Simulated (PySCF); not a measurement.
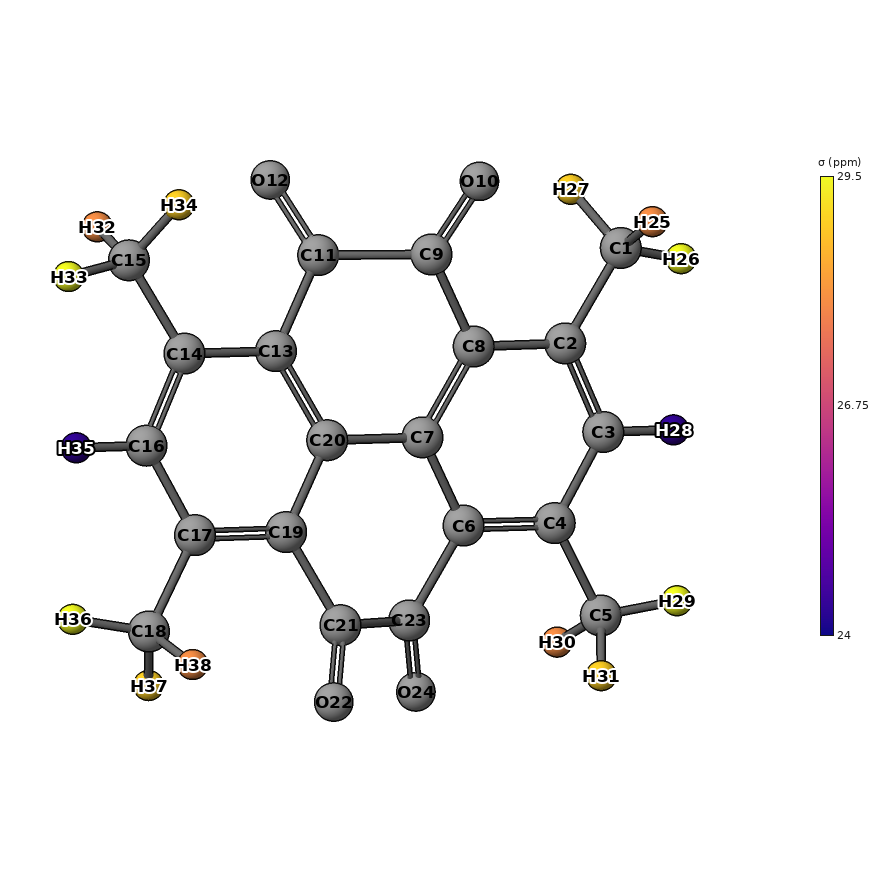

Atoms are coloured by their isotropic NMR shieldings (H only, the others grey). The geometry was computed by an optimisation with GFN2-xTB. No frequency run is at hand to confirm it as a minimum. Properties computed with GIAO PBE/pcSseg-1 NMR shielding, non-relativistic, gas phase (PySCF 2.14.0).

Give the isotropic NMR shieldings of the H atoms atom by atom.

```
atom  σ (ppm)
 H25    28.00
 H26    29.49
 H27    28.96
 H28    24.38
 H29    29.50
 H30    28.01
 H31    28.96
 H32    28.01
 H33    29.49
 H34    28.96
 H35    24.38
 H36    29.49
 H37    28.96
 H38    28.01
```

Time and hardware: the PBE/pcSseg-1 NMR shielding run behind this (38 atoms in its input) took 1.7 min of wall time on one thread of Arm Neoverse N1, with a peak memory of 0.74 GiB. The host was shared with other jobs.
